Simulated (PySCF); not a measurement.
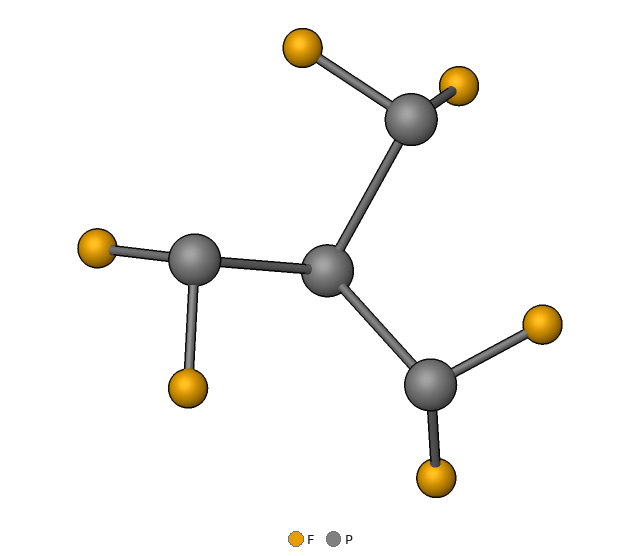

Figure drawn from computed geometries.

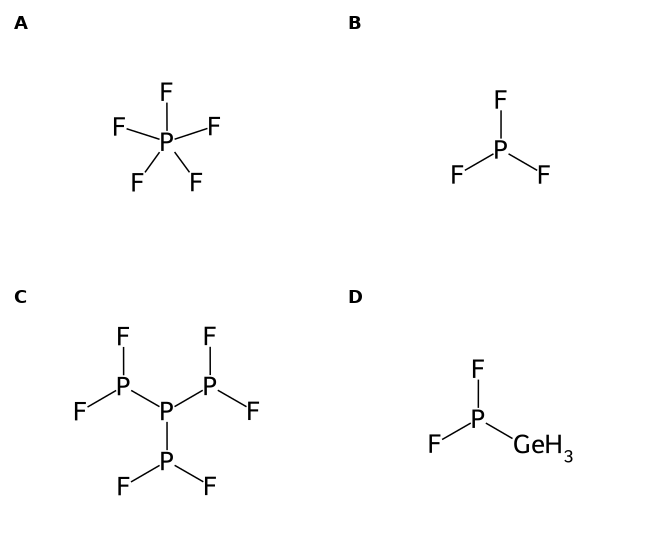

The first picture shows one of the molecules drawn in the second. Which?

Answer. C, `FP(F)P(P(F)F)P(F)F`.

Cost: 4 timed runs behind this (inputs of 4 to 10 atoms) took 4.5 s to 3.2 min of wall time each, on one thread of various Arm Neoverse and Intel Xeon processors. The hosts were shared with other jobs.
